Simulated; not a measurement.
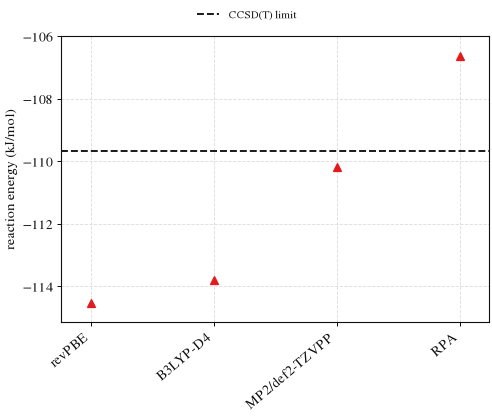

Electronic reaction energy of C₃H₉NSi (CC(C)[Si]N) [singlet] + NH₃ (N) → SiN₂H₄ (N[Si]N) [singlet] + C₃H₈ (CCC) (SMILES in brackets) at several levels (functionals in def2-TZVPP unless a basis is named), isolated molecules at PBE0-D4 triple-zeta geometries, minima by their frequencies, no zero-point or thermal terms. The line is frozen-core CCSD(T) at the basis limit (MP2 extrapolated from triple and quadruple zeta, plus CCSD(T) less MP2 in a smaller set). RPA holds a correlation term that converges slowly with the basis, so part of the distance to the limit is basis error. No dispersion term is added to revPBE. The distance of MP2/def2-TZVPP to the limit includes basis error.

What do zero-point energy and temperature add?

Zero-point change 3.2 kJ/mol; at 298.15 K and 1 bar the CCSD(T) limit plus thermal terms gives an enthalpy of reaction of −109.1 and a free energy of −109.8 kJ/mol (harmonic PBE0-D4 modes, ideal gas).

What range do the values span, the line included?

From −114.5 kJ/mol (revPBE) to −106.6 kJ/mol (RPA).

Note: one conformer of each flexible molecule.
